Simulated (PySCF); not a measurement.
# C3H9BFN: what the fields show

```yaml
atoms:
  - { symbol: C, position_ang: [2.2096, -0.1757, 0.3687] }
  - { symbol: B, position_ang: [0.8652, 0.1702, -0.3786] }
  - { symbol: F, position_ang: [0.9431, 0.6962, -1.6007] }
  - { symbol: N, position_ang: [-0.4613, -0.0716, 0.1966] }
  - { symbol: C, position_ang: [-1.2425, 1.1228, 0.4720] }
  - { symbol: C, position_ang: [-1.2536, -1.0948, -0.4644] }
  - { symbol: H, position_ang: [2.0757, -0.2976, 1.4382] }
  - { symbol: H, position_ang: [2.6075, -1.1134, -0.0178] }
  - { symbol: H, position_ang: [2.9730, 0.5779, 0.1900] }
  - { symbol: H, position_ang: [-0.6210, 1.8376, 1.0083] }
  - { symbol: H, position_ang: [-2.0909, 0.8504, 1.1029] }
  - { symbol: H, position_ang: [-1.6247, 1.6040, -0.4405] }
  - { symbol: H, position_ang: [-2.1048, -1.3460, 0.1718] }
  - { symbol: H, position_ang: [-0.6423, -1.9851, -0.6001] }
  - { symbol: H, position_ang: [-1.6329, -0.7751, -1.4464] }
```

Geometry: GFN2-xTB.

Theory: PySCF 2.14.0, PBE0/pcSseg-1, SCF density, in a benzene solvent model, non-relativistic.

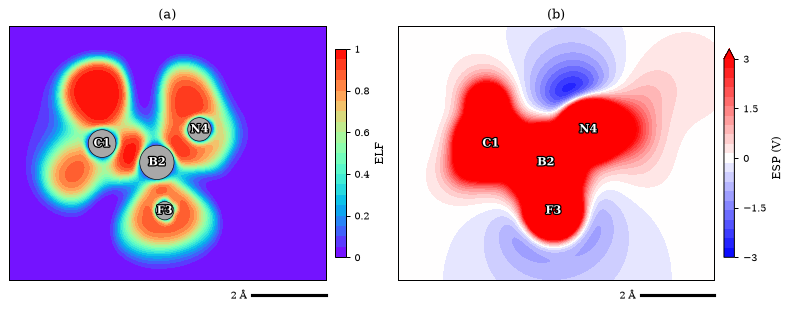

Figure 1. (a) electron localisation function; (b) molecular electrostatic potential on the plane of atoms F3, B2 and N4. Grey discs cover the atomic cores in the ELF map.

Q: Describe what can be read from this map.

A:
- The section cuts through C, B, F and N sites.
- B–F (1.33 Å): the ELF peaks at about 0.85 between the atoms (a shared but strongly polarised pair).
- B–N (1.47 Å): the ELF peaks at about 0.95 between the atoms (a polar covalent bond).
- C–B (1.58 Å): the ELF peaks at about 1 between the atoms: localised, covalent bonding.
- The ELF also peaks beside F3 and N4, away from the bonds: lone-pair regions.
- In this plane, outside the dense part of the molecule, the potential is most negative (−2.5 V) near N4.

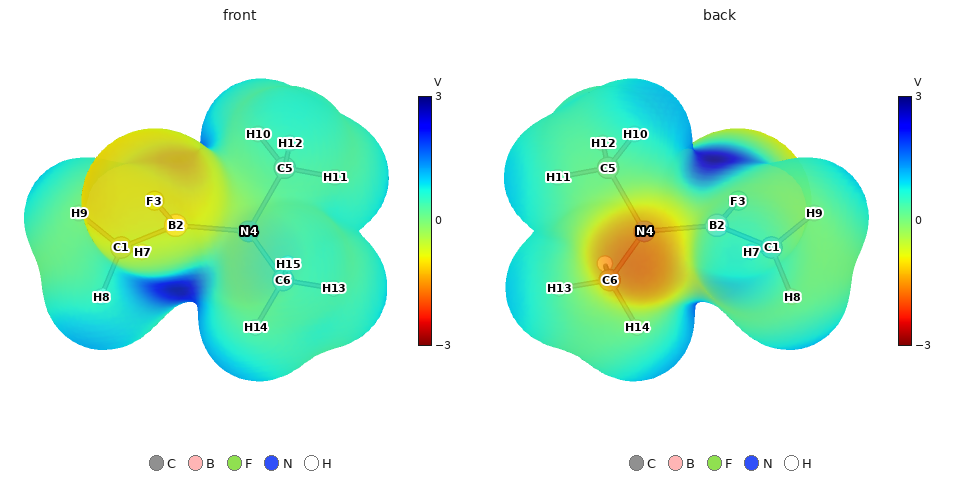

Figure 2. The molecular electrostatic potential painted on the density surface at 0.004 e/bohr³, seen from the front and from behind; red is negative and blue positive.

Q: Where is the surface potential most negative and most positive?

A: The most negative region (about −1.8 V, or −42 kcal/mol for a unit charge) lies over N4, the most positive (about +2.6 V, or +60 kcal/mol for a unit charge) over B2. N4 is a likely acceptor of a hydrogen bond.

Q: How polar is the molecule by this calculation?

A: Its dipole moment is 0.77 D.

Run time: the PBE0/pcSseg-1 NMR shielding run behind this (15 atoms in its input) needed 19 s (wall time) on one thread of Arm Neoverse V1, with a peak memory of 0.83 GiB. The host was shared with other jobs.
